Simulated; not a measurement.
**Geometry relaxation, with input and output: Sb**

- system: Sb (Fm-3m, 1 atom in the cell)
- method: DFT, LDA, PAW with the program's default frozen-core files, scalar-relativistic, no spin polarisation

The structure was built on a prototype by a generator; it need not be a known phase. It belongs to a series of runs on one base structure; here: bulk cell relaxed. Figures and captions count atoms from 1; the log counts them from 0 in places.

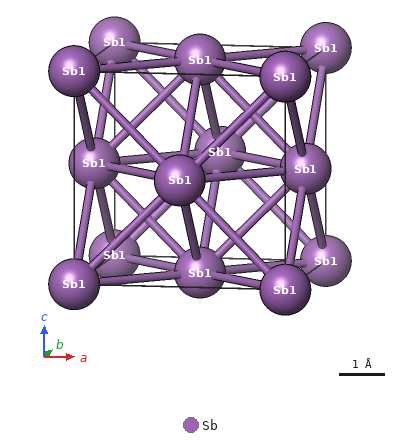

The starting structure (ball-and-stick view of the cell 4 times as large as that of the calculation, set on its symmetry axes, seen slightly off an axis; atoms are numbered from 1 in the order of the input). Near neighbours in the crystal (not all of them lie inside the picture): Sb has 12 Sb at 3.41 Å.

### Key numbers

```tsv
quantity	value
outcome	converged
space group (tolerance 0.01 Å)	Fm-3m (225)
electrons treated	15
free energy	−6335.5309 eV
Fermi energy	12.074 eV
pressure	−0.01 GPa
final volume	25.73 Å³
largest force (length of the vector) at the end	under 0.001 eV/Å
final cell	a = 3.314 Å, b = 3.314 Å, c = 3.314 Å, α = 60.00°, β = 60.00°, γ = 60.00°
hardware	2 threads of Intel Xeon (Granite Rapids), 64 GiB of memory available, shared host
wall time	2.6 s (CPU time 4.8 s)
peak memory	0.39 GiB
```

### Input
```yaml
crystal:
  lattice:
    - [0.0, 2.4101422642, 2.4101422642]
    - [2.4101422642, 0.0, 2.4101422642]
    - [2.4101422642, 2.4101422642, 0.0]
  atoms:
    - { symbol: Sb, position: [0.0, 0.0, 0.0] }
kpoints:
  mp_grid: { grid: [16, 16, 16] }
scf:
  occupations: { method: fermi_dirac, width: 0.05 }
hamiltonian:
  xc: lda
  pseudopotentials: { kind: paw }
output:
  forces: true
  stress: true
relax:
  f_tol: 0.005
  max_steps: 40
  cell: {}
```

Launched with:
```bash
dft run input.yaml --threads 2 --pin off --max-ram 4096MiB --backend cpu --events-out ev --progress --plain --runs-dir out
```

### Output
```
Engine: dft, x86_64-unknown-linux-gnu
Pseudopotentials: kind: paw
Pseudopotential: Sb, paw, valence charge 15, recommended cutoff 420 eV (normal), Sb.paw
Functional definition: SPW92
  exchange = slater_x
  correlation = pw_c
Crystal: 1 atoms, lattice volume = 28.000 Å³
Basis set: ecut = 420 eV, 537 PW (Γ)
Bands: 12, of which v1, the nominal top of the filled ones, is band 8 counted from 1 (7 counted from 0)
Symmetry: 48 space group operations
Space group: Fm-3m (ITA 225), of the structure as read, at distance tolerance 3.0e-5 Å
k-points: 145 of 4096
Non-local potential: Sb, projectors of the file, l = 0: 2, l = 1: 2, l = 2: 2, l = 3: 2
PAW form: soft (Blöchl's): semilocal exchange-correlation on the pseudo side does not see the compensation charge
PAW frozen core: Sb, regenerated for the run's functional, and the local potential with it (the file was generated under x = pbe(κ = 0.804, μ = 0.2195149727645171), c = pbe(β = 0.06672455060314922))
PAW one-centre angular grid: Sb, 590 points (default); XC on 64 Gauss nodes
Initial density: superposition of atomic densities (neutral atoms: chi_scale 0, normalization atom), corrected by the library's trained network
Initial wavefunctions: pseudopotential atomic-orbital guess
Functional: x = slater, c = lda
SCF iter   1: F=—  HF=-6335.496335 eV  |F-HF|=—  |Δ(HF+E_count)|=         —  Δρ=6.31e-3  dr2=4.50e-3  ethr=1.77e-3  ⟨swp⟩=5.6  Hψ=10368  notcnv=0
preconditioner: auto → none  [metal: Δε(μ)=0.021 eV  Ē_g=12.358 eV  σ=0.050 eV  W_gap=0.10  n_scr=8 (ndim 8)  ℏωp=15.7 eV  f_vac=0.000  D(μ)=1.00/eV (n_scr^D=8)  sad-step TF]
SCF iter   2: F=—  HF=-6335.494203 eV  |F-HF|=—  |Δ(HF+E_count)|=   2.13e-3  Δρ=3.59e-3  dr2=1.50e-3  ethr=3.00e-5  ⟨swp⟩=1.7  Hψ=3082  notcnv=0  defer=3
SCF iter   3: F=—  HF=-6335.493633 eV  |F-HF|=—  |Δ(HF+E_count)|=   5.70e-4  Δρ=7.04e-4  dr2=1.15e-4  ethr=1.00e-5  ⟨swp⟩=2.0  Hψ=2410  notcnv=0  defer=3
SCF iter   4: F=—  HF=-6335.493556 eV  |F-HF|=—  |Δ(HF+E_count)|=   7.63e-5  Δρ=1.68e-4  dr2=4.40e-6  ethr=7.70e-7  ⟨swp⟩=2.0  Hψ=2751  notcnv=0  defer=3
SCF iter   5: F=—  HF=-6335.493554 eV  |F-HF|=—  |Δ(HF+E_count)|=   2.38e-6  Δρ=3.59e-6  dr2=1.14e-9  ethr=2.93e-8  ⟨swp⟩=2.0  Hψ=2754  notcnv=0  defer=3
SCF iter   6: F=-6335.493554 eV  HF=-6335.493554 eV  |F-HF|=1.77e-9  |Δ(HF+E_count)|=   2.34e-9  Δρ=2.44e-6  dr2=1.47e-9  ethr=7.57e-12  ⟨swp⟩=1.4  Hψ=5455  notcnv=0
SCF 1 converged in 6 iterations: F = -6335.493554 eV  dr2 = 1.47e-9
  greatest PAW one-centre occupation: 0.998 electrons in one spin orbital (limit 2), on the Sb atom at site 0 (counted from 0), in its partial waves of l = 2
relax step   1: F+E_penalty+E_count = -6335.49355409 eV  Δ(F+E_penalty+E_count) = +0.000e0 eV  max|allowed force component| = 0.000e0 eV/Å  Δτ_max = 0.0000 Å  P = -4.863 GPa  Ω = 28.000 Å³  (6 SCF iters, dr2 threshold 1.00e-7 eV, accepted)
Crystal: 1 atoms, lattice volume = 25.086 Å³
Basis set: ecut = 420 eV, 531 PW (Γ)
Initial density: handed on by an earlier stage of this run
Initial wavefunctions: those handed on with the density
iter 1 solved again at ethr=1.64e-6 eV; its pass at ethr=3.10e-3 eV (dr2=2.46e-4 eV) is discarded
SCF iter   1: F=—  HF=-6335.528066 eV  |F-HF|=—  |Δ(HF+E_count)|=         —  Δρ=1.30e-3  dr2=2.51e-4  ethr=1.64e-6  ⟨swp⟩=2.6  Hψ=16744  notcnv=0
preconditioner: auto → none  [metal: Δε(μ)=0.017 eV  Ē_g=13.077 eV  σ=0.050 eV  W_gap=0.08  n_scr=8 (ndim 8)  ℏωp=16.6 eV  f_vac=0.000  D(μ)=0.86/eV (n_scr^D=8)]
SCF iter   2: F=—  HF=-6335.528120 eV  |F-HF|=—  |Δ(HF+E_count)|=   5.49e-5  Δρ=6.22e-4  dr2=5.18e-5  ethr=1.64e-6  ⟨swp⟩=1.1  Hψ=1784  notcnv=0
SCF iter   3: F=—  HF=-6335.528150 eV  |F-HF|=—  |Δ(HF+E_count)|=   2.91e-5  Δρ=6.20e-5  dr2=6.98e-7  ethr=3.45e-7  ⟨swp⟩=1.3  Hψ=1819  notcnv=0
SCF iter   4: F=-6335.528149 eV  HF=-6335.528149 eV  |F-HF|=2.99e-9  |Δ(HF+E_count)|=   1.23e-7  Δρ=1.52e-5  dr2=2.20e-8  ethr=6.67e-10  ⟨swp⟩=5.0  Hψ=5823  notcnv=0
SCF 2 converged in 4 iterations: F = -6335.528149 eV  dr2 = 2.20e-8
relax step   2: F+E_penalty+E_count = -6335.52814945 eV  Δ(F+E_penalty+E_count) = -3.460e-2 eV  max|allowed force component| = 0.000e0 eV/Å  Δτ_max = 0.0000 Å  P = +1.845 GPa  Ω = 25.086 Å³  energy of the carried Pulay correction = +7.492e-4 eV  (4 SCF iters, dr2 threshold 1.00e-7 eV, accepted)
Crystal: 1 atoms, lattice volume = 25.825 Å³
iter 1 solved again at ethr=1.54e-7 eV; its pass at ethr=3.10e-3 eV (dr2=2.31e-5 eV) is discarded
SCF iter   1: F=—  HF=-6335.531423 eV  |F-HF|=—  |Δ(HF+E_count)|=         —  Δρ=3.70e-4  dr2=2.23e-5  ethr=1.54e-7  ⟨swp⟩=2.0  Hψ=16415  notcnv=0
preconditioner: auto → none  [metal: Δε(μ)=0.028 eV  Ē_g=12.871 eV  σ=0.050 eV  W_gap=0.14  n_scr=8 (ndim 8)  ℏωp=16.3 eV  f_vac=0.000  D(μ)=0.92/eV (n_scr^D=8)]
SCF iter   2: F=—  HF=-6335.531427 eV  |F-HF|=—  |Δ(HF+E_count)|=   4.00e-6  Δρ=1.79e-4  dr2=4.65e-6  ethr=1.49e-7  ⟨swp⟩=1.0  Hψ=1750  notcnv=0
SCF iter   3: F=-6335.531429 eV  HF=-6335.531429 eV  |F-HF|=2.54e-8  |Δ(HF+E_count)|=   2.35e-6  Δρ=1.64e-5  dr2=4.77e-8  ethr=6.67e-10  ⟨swp⟩=4.0  Hψ=6412  notcnv=0
SCF 3 converged in 3 iterations: F = -6335.531429 eV  dr2 = 4.77e-8
relax step   3: F+E_penalty+E_count = -6335.53142912 eV  Δ(F+E_penalty+E_count) = -3.280e-3 eV  max|allowed force component| = 0.000e0 eV/Å  Δτ_max = 0.0000 Å  P = -0.280 GPa  Ω = 25.825 Å³  energy of the carried Pulay correction = +5.515e-4 eV  (3 SCF iters, dr2 threshold 1.00e-7 eV, accepted)
Crystal: 1 atoms, lattice volume = 25.725 Å³
iter 1 solved again at ethr=6.84e-9 eV; its pass at ethr=3.10e-3 eV (dr2=1.03e-6 eV) is discarded
SCF iter   1: F=—  HF=-6335.531547 eV  |F-HF|=—  |Δ(HF+E_count)|=         —  Δρ=3.49e-5  dr2=2.22e-7  ethr=6.84e-9  ⟨swp⟩=3.0  Hψ=15027  notcnv=0
preconditioner: auto → none  [metal: Δε(μ)=0.025 eV  Ē_g=12.897 eV  σ=0.050 eV  W_gap=0.12  n_scr=8 (ndim 8)  ℏωp=16.4 eV  f_vac=0.000  D(μ)=0.91/eV (n_scr^D=8)]
SCF iter   2: F=-6335.531547 eV  HF=-6335.531547 eV  |F-HF|=1.03e-8  |Δ(HF+E_count)|=   2.17e-8  Δρ=1.71e-5  dr2=4.96e-8  ethr=6.67e-10  ⟨swp⟩=3.0  Hψ=5480  notcnv=0
SCF 4 converged in 2 iterations: F = -6335.531547 eV  dr2 = 4.96e-8
relax step   4: F+E_penalty+E_count = -6335.53154678 eV  Δ(F+E_penalty+E_count) = -1.177e-4 eV  max|allowed force component| = 0.000e0 eV/Å  Δτ_max = 0.0000 Å  P = -0.012 GPa  Ω = 25.725 Å³  energy of the carried Pulay correction = +5.779e-4 eV  (2 SCF iters, dr2 threshold 1.00e-7 eV, accepted)
Initial wavefunctions: pseudopotential atomic-orbital guess (no wavefunctions were taken with the density)
iter 1 solved again at ethr=2.63e-7 eV; its pass at ethr=3.10e-3 eV (dr2=3.94e-5 eV) is discarded
SCF iter   1: F=—  HF=-6335.530922 eV  |F-HF|=—  |Δ(HF+E_count)|=         —  Δρ=9.98e-5  dr2=3.50e-7  ethr=2.63e-7  ⟨swp⟩=2.9  Hψ=14779  notcnv=0
SCF iter   2: F=—  HF=-6335.530921 eV  |F-HF|=—  |Δ(HF+E_count)|=   7.52e-7  Δρ=4.91e-5  dr2=8.13e-8  ethr=2.33e-9  ⟨swp⟩=1.1  Hψ=1784  notcnv=0
SCF iter   3: F=—  HF=-6335.530921 eV  |F-HF|=—  |Δ(HF+E_count)|=   6.91e-8  Δρ=1.02e-6  dr2=9.71e-11  ethr=5.42e-10  ⟨swp⟩=1.1  Hψ=1796  notcnv=0
SCF iter   4: F=-6335.530921 eV  HF=-6335.530921 eV  |F-HF|=1.82e-12  |Δ(HF+E_count)|=  1.30e-10  Δρ=2.93e-7  dr2=9.01e-12  ethr=1.00e-12  ⟨swp⟩=6.1  Hψ=6936  notcnv=0
SCF 5 converged in 4 iterations: F = -6335.530921 eV  dr2 = 9.01e-12
relax step   5: F+E_penalty+E_count = -6335.53092086 eV  Δ(F+E_penalty+E_count) = +6.259e-4 eV  max|allowed force component| = 0.000e0 eV/Å  Δτ_max = 0.0000 Å  P = -0.011 GPa  Ω = 25.725 Å³  stress off target by 1.12e-2 GPa  SCF on the basis re-selected at this cell (its energy is not comparable with the rows above)  (4 SCF iters)
```

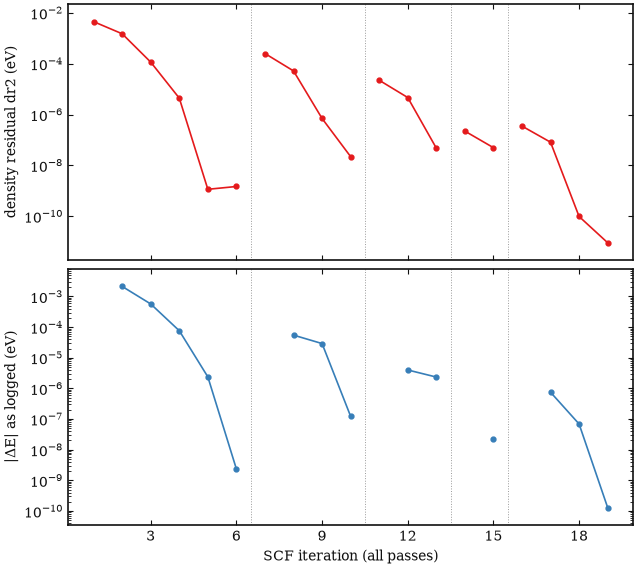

Convergence of the self-consistent field: density residual dr2 and size of the energy change against the SCF iteration. The dotted lines part the SCF passes of the relaxation: geometry steps, rejected trials and re-solves on a re-selected basis. The 5 passes take 2 to 6 iterations each, 19 in all.

```
basis re-selected at this cell: Δ(F+E_penalty+E_count) = +6.259e-4 eV, ΔP = +0.001 GPa vs the last step (what re-selecting the basis moved, of the pressure what is left beyond the Pulay correction that the steps carried, after the strain that the cell walked since its last selection, with what the two solves' SCF thresholds leave and, on support functions, any second-order correction that the steps lacked; it is no measure of the basis error at this ecutwfc). This SCF's stress stands 1.12e-2 GPa from its target on what of the cell is left free (relax.cell.stress_tol is 5.00e-2 GPa) and its largest allowed force component is 0.00e0 eV/Å (relax.f_tol is 5.00e-3 eV/Å): within both
SCF converged after 4 iterations
Free energy (F): -6335.530921 eV
Harris-Foulkes:  -6335.530921 eV  (|F-HF|=1.82e-12)
Internal energy: -6335.523660 eV  (E = F + TS)
E sigma→0 (E₀):  -6335.527291 eV
Entropy (-TS):   -0.007260 eV (-7.260 meV/atom)
Fermi energy:    12.073591 eV
--- Per-component energies (eV) ---
  E_band       = -137.525298
  E_kinetic    = 208.761188
  E_local      = -1402.465314  (includes V_loc(G=0)·N_el)
  E_nonlocal   = 365.662725
  E_hartree    = 641.062054
  E_xc         = -138.498296
  E_vxc        = -98.107248  (∫ρ·V_xc dr)
  E_paw        = -4425.620587  (= ΣΔE_a)
  E_vpaw       = -493.500846  (= ΣTr[D̂ρ^β])
  E_aug_tail   = -0.000002  (compensation charges beyond the density's cutoff)
  E_ewald      = -1584.984251
  E_core_change = 0.558824  (= ΣΔE_core)
  E_smearing   = -0.007260  (= −TS)
  E_closure    = 0.000000  (closes the sum)
  Σ components = -6335.530921   (vs F -6335.530921, Δ=0.00e0)
--- Forces (eV/Å), atoms counted from 1 ---
  atom   1  Sb    -0.00000000     0.00000000     0.00000000
  max |Σ_I F_I| component: 4.27e-31 eV/Å
--- Stress (GPa, compression-positive) ---
       -0.011236       0.000000       0.000000
        0.000000      -0.011236      -0.000000
        0.000000      -0.000000      -0.011236
  P = ⅓ Tr σ = -0.0112 GPa (-0.112 kbar)
--- Relaxed structure (4 steps of the walk, 4 accepted, 1 SCFs on fresh bases) ---
  F+E_penalty+E_count = -6335.53092086 eV   max|allowed force component| = 0.000e0 eV/Å   (the final SCF, on the basis selected at the relaxed cell)
  cell:  # Å, volume = 25.7251 Å³
    - [-4.331066227961249e-34, 2.34301813878441, 2.34301813878441]
    - [2.34301813878441, -1.4776578895397212e-33, 2.34301813878441]
    - [2.34301813878441, 2.34301813878441, -6.878752244409046e-34]
  atoms:
    - { symbol: Sb, position: [0.0, 0.0, 0.0] }
```

### Trajectory as extended XYZ (Å, eV, eV/Å), 5 frames, from step=1 to step=5
```
1
Lattice="0.0000 2.4101 2.4101 2.4101 0.0000 2.4101 2.4101 2.4101 0.0000" Properties=species:S:1:pos:R:3:forces:R:3 step=1 energy=-6335.49355 pressure_GPa=-4.86
Sb    0.0000    0.0000    0.0000    0.0000   0.0000   0.0000
1
Lattice="0.0000 2.3235 2.3235 2.3235 0.0000 2.3235 2.3235 2.3235 0.0000" Properties=species:S:1:pos:R:3:forces:R:3 step=2 energy=-6335.52815 pressure_GPa=1.84
Sb    0.0000    0.0000    0.0000    0.0000   0.0000   0.0000
1
Lattice="0.0000 2.3460 2.3460 2.3460 0.0000 2.3460 2.3460 2.3460 0.0000" Properties=species:S:1:pos:R:3:forces:R:3 step=3 energy=-6335.53143 pressure_GPa=-0.28
Sb    0.0000    0.0000    0.0000    0.0000   0.0000   0.0000
1
Lattice="0.0000 2.3430 2.3430 2.3430 0.0000 2.3430 2.3430 2.3430 0.0000" Properties=species:S:1:pos:R:3:forces:R:3 step=4 energy=-6335.53155 pressure_GPa=-0.01
Sb    0.0000    0.0000    0.0000    0.0000   0.0000   0.0000
1
Lattice="0.0000 2.3430 2.3430 2.3430 0.0000 2.3430 2.3430 2.3430 0.0000" Properties=species:S:1:pos:R:3:forces:R:3 step=5 energy=-6335.53092 pressure_GPa=-0.01
Sb    0.0000    0.0000    0.0000    0.0000   0.0000   0.0000
```
